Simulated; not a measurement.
# NbC/ScN/MgB₂, plane by plane

A film of ScN between NbC and MgB₂, with empty space beyond the electrodes. The atoms were relaxed with PBE.

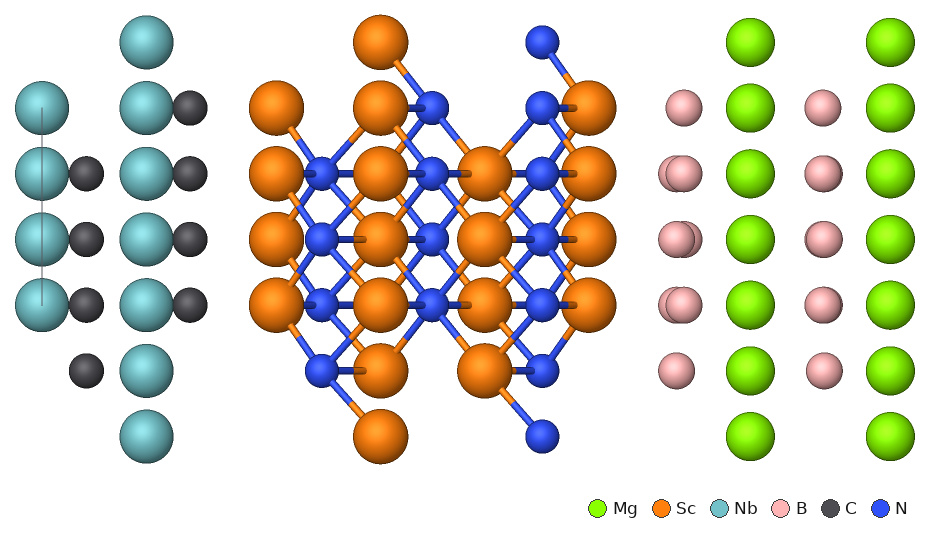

ScN has the rock-salt structure here. Left to right the picture shows four planes of NbC, seven planes that each hold Sc or N, and four planes of MgB₂. From its first to its last plane the ScN film measures 7.58 Å. Next to it the electrodes' nearest planes stand 2.10 Å away on the left and 2.22 Å on the right. To share one net in the plane, the materials are stretched (+) or compressed (−) along the interface: NbC by +0.2 %, ScN by −0.2 % and MgB₂ by +3.9 %.

| plane | atoms | distance to the next (Å) |
| --- | --- | --- |
| 1 | 1 Nb | 1.08 |
| 2 | 1 C | 1.46 |
| 3 | 1 Nb | 1.05 |
| 4 | 1 C | 2.10 |
| 5 | 1 Sc | 1.10 |
| 6 | 1 N | 1.43 |
| 7 | 1 Sc | 1.25 |
| 8 | 1 N | 1.28 |
| 9 | 1 Sc | 1.40 |
| 10 | 1 N | 1.13 |
| 11 | 1 Sc | 2.22 |
| 12 | 2 B | 1.70 |
| 13 | 1 Mg | 1.78 |
| 14 | 2 B | 1.62 |
| 15 | 1 Mg |  |

The run (relaxation of atoms, PBE, Mg2Sc4Nb2B4C2N3, 17 atoms, k-mesh 8×8×1, cutoff 420 eV) took 51 s on 4 threads of Arm Neoverse V1, shared host.
